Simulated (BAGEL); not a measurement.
# HF/STO-3G (density fitting with cc-pvqz-jkfit) run of CH3Al (SMILES C[Al])

Aim: the vertical singlet–triplet gap of CH3Al at HF/STO-3G (density fitting with cc-pvqz-jkfit), from 2 runs. 

The calculation is run with BAGEL 1.2.2.

8 further runs of the same task are left out: 8 that didn't finish.

## Step 1: The system as given

CH3Al has 5 atoms, charge 0, and is taken as a singlet. SMILES: `C[Al]`. Geometry: relaxed at PBE0-D4/def2-TZVP.

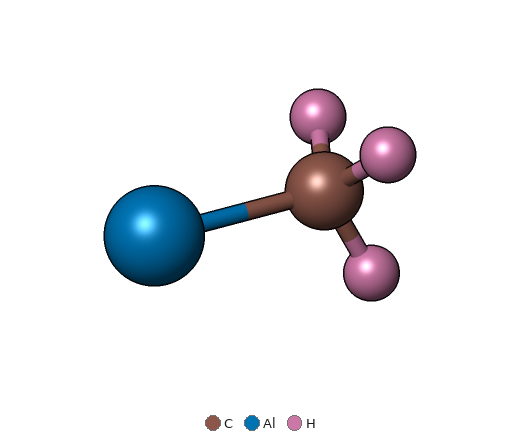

Viewed from a chosen angle; carbon brown, aluminium blue, hydrogen pink.

## Step 2: The energy at HF/STO-3G (density fitting with cc-pvqz-jkfit)

Input file input.json:

```json
{ "bagel": [

{
  "title": "molecule",
  "basis": "sto-3g",
  "df_basis": "cc-pvqz-jkfit",
  "angstrom": "true",
  "geometry": [
    { "atom": "C", "xyz": [   -0.131220,   -0.057510,    0.054000 ] },
    { "atom": "Al", "xyz": [    1.572690,    0.689240,   -0.647230 ] },
    { "atom": "H", "xyz": [   -0.230740,   -1.127460,   -0.171770 ] },
    { "atom": "H", "xyz": [   -0.205100,    0.049890,    1.144270 ] },
    { "atom": "H", "xyz": [   -1.005630,    0.445840,   -0.379270 ] }
  ]
},
{ "title": "hf" },
{ "title": "print", "file": "orbitals.molden", "orbitals": "true" }

]}
```

The run is started by

```bash
BAGEL_NUM_THREADS=1 BAGEL input.json > input.out
```

The program printed:

```text
* using 1 threads per process

  ===============================================================
  ===============================================================

  *** Geometry ***

  { "atom" : "C", "xyz" : [     -0.247970,     -0.108678,      0.102045 ] },
  { "atom" : "Al", "xyz" : [      2.971953,      1.302475,     -1.223087 ] },
  { "atom" : "H", "xyz" : [     -0.436035,     -2.130591,     -0.324598 ] },
  { "atom" : "H", "xyz" : [     -0.387583,      0.094278,      2.162357 ] },
  { "atom" : "H", "xyz" : [     -1.900365,      0.842515,     -0.716716 ] },

  Number of auxiliary basis functions:      407

  Since a DF basis is specified, we compute 2- and 3-index integrals:
    o Being stored without compression. Storage requirement is 0.001 GB

  Number of basis functions:       17
  Number of electrons      :       22

    * METHOD: MOLECULE                             0.06

  *** RHF ***

  === Nuclear Repulsion ===
    38.2614716938

      * DIIS with orbital gradients will be used.

  === RHF iteration (sto-3g) ===
      0       -278.08942604          0.01228110           0.00
      1       -278.10947775          0.00382866           0.00
      2       -278.11099496          0.00076929           0.00
      3       -278.11113783          0.00004637           0.00
      4       -278.11113827          0.00000815           0.00
      5       -278.11113828          0.00000029           0.00
      6       -278.11113828          0.00000005           0.00
      7       -278.11113828          0.00000001           0.00
    * SCF iteration converged.

    * Permanent dipole moment:
           (   -0.539657,    -0.236508,     0.222092) a.u.

    * METHOD: HF                                   0.04

    * METHOD: PRINT                                0.00

  ===============================================================
```

Wall time 0.42 s (1 thread of Intel Xeon 6975P-C (Granite Rapids), shared host); peak memory 0.14 GiB.

## Step 3: The triplet

Input file input.json:

```json
{ "bagel" : [

{
  "title" : "molecule",
  "basis" : "sto-3g",
  "df_basis" : "cc-pvqz-jkfit",
  "angstrom" : true,
  "geometry" : [
    { "atom" : "C", "xyz" : [   -0.131220,   -0.057510,    0.054000 ] },
    { "atom" : "Al", "xyz" : [    1.572690,    0.689240,   -0.647230 ] },
    { "atom" : "H", "xyz" : [   -0.230740,   -1.127460,   -0.171770 ] },
    { "atom" : "H", "xyz" : [   -0.205100,    0.049890,    1.144270 ] },
    { "atom" : "H", "xyz" : [   -1.005630,    0.445840,   -0.379270 ] }
  ]
},
{ "title" : "uhf", "nopen" : 2 },
{ "title" : "print", "file" : "orbitals.molden", "orbitals" : true }

]}
```

The run is started by

```bash
BAGEL_NUM_THREADS=1 BAGEL input.json > input.out
```

The program printed:

```text
* using 1 threads per process

  ===============================================================
  ===============================================================

  *** Geometry ***

  { "atom" : "C", "xyz" : [     -0.247970,     -0.108678,      0.102045 ] },
  { "atom" : "Al", "xyz" : [      2.971953,      1.302475,     -1.223087 ] },
  { "atom" : "H", "xyz" : [     -0.436035,     -2.130591,     -0.324598 ] },
  { "atom" : "H", "xyz" : [     -0.387583,      0.094278,      2.162357 ] },
  { "atom" : "H", "xyz" : [     -1.900365,      0.842515,     -0.716716 ] },

  Number of auxiliary basis functions:      407

  Since a DF basis is specified, we compute 2- and 3-index integrals:
    o Being stored without compression. Storage requirement is 0.001 GB

  Number of basis functions:       17
  Number of electrons      :       22

    * METHOD: MOLECULE                             0.10

  *** Open-shell HF ***

  === Nuclear Repulsion ===
    38.2614716938

      * DIIS with orbital gradients will be used.

  === UHF iteration (sto-3g) ===
      0       -277.95560045          0.01630075           0.01
      1       -277.98244353          0.00840258           0.01
      2       -277.99006099          0.00475785           0.01
      3       -277.99397050          0.00199245           0.01
      4       -277.99482650          0.00058582           0.01
      5       -277.99500804          0.00019915           0.01
      6       -277.99505641          0.00004845           0.01
      7       -277.99506462          0.00001203           0.01
      8       -277.99506576          0.00000569           0.01
      9       -277.99506620          0.00000148           0.02
     10       -277.99506624          0.00000021           0.01
     11       -277.99506624          0.00000004           0.01
     12       -277.99506624          0.00000001           0.01
     13       -277.99506624          0.00000000           0.01
    * SCF iteration converged.

    * S^2 (UHF) is 2.0028

    * Permanent dipole moment:
           (   -0.828301,    -0.371884,     0.339846) a.u.

    * METHOD: UHF                                  0.17

    * METHOD: PRINT                                0.00

  ===============================================================
```

Wall time 0.69 s (1 thread of Intel Xeon 6975P-C (Granite Rapids), shared host); peak memory 0.14 GiB.

## Step 4: Outcome

Level: HF/STO-3G (density fitting with cc-pvqz-jkfit).

| quantity | value |
| --- | --- |
| singlet: total energy | -278.11114 Eh |
| singlet: dipole moment | 1.60 D |
| singlet: HOMO energy | -3.92 eV |
| singlet: LUMO energy | 9.91 eV |
| singlet: HOMO–LUMO gap | 13.83 eV |
| triplet: total energy | -277.99507 Eh |
| triplet: dipole moment | 2.46 D |
| triplet: ⟨S²⟩ | 2.003 |
| vertical energy of the triplet above the singlet | 3.158 eV |

What this shows: At this shape the triplet lies 3.16 eV (305 kJ/mol) above the singlet. In a minimal basis such a difference can be off by several eV, whatever the method.
